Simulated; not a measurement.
# HfC seen along its three axes

HfC in the tetragonal space group P4/nmm, with a = 4.248 Å and c = 2.859 Å. The picture shows the structure after relaxing cell and atoms with PBEsol.

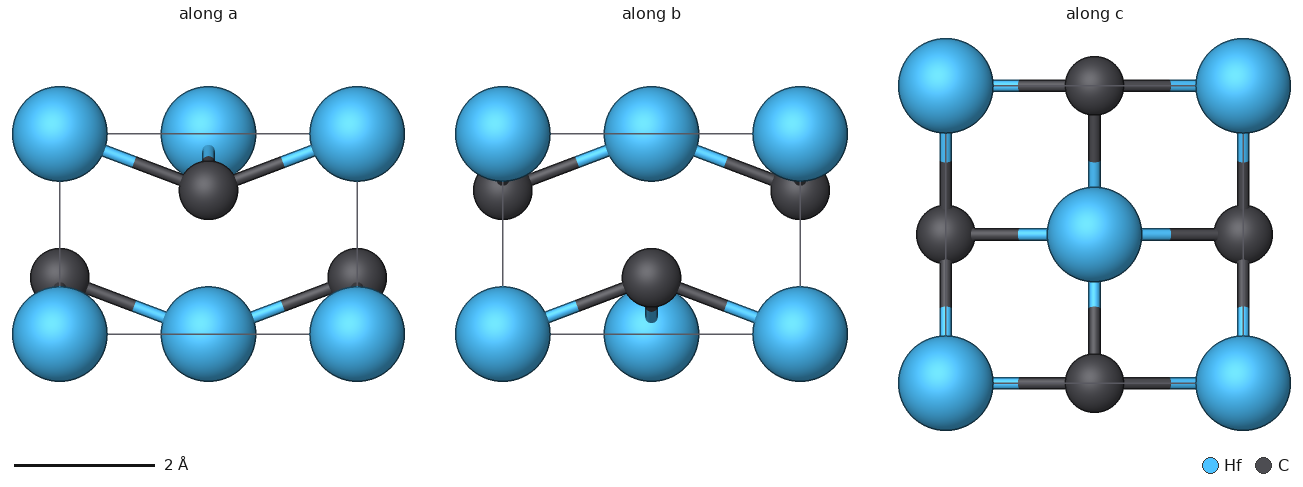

Down c the outline of the cell is a square, 4.25 Å on a side. The other two views show the cell's height c = 2.86 Å.

Atoms that lie behind one another merge in such a view: the 14 balls drawn show at 9 places down a, 9 places down b and 9 places down c.

This arrangement was built for the calculation; it isn't taken from a measured crystal.

Cost of the run (cell relaxation, PBEsol, HfC, 4 atoms, k-mesh 10×10×14, cutoff 420 eV): 9.8 s of wall time on 4 threads of Arm Neoverse V2, shared host.
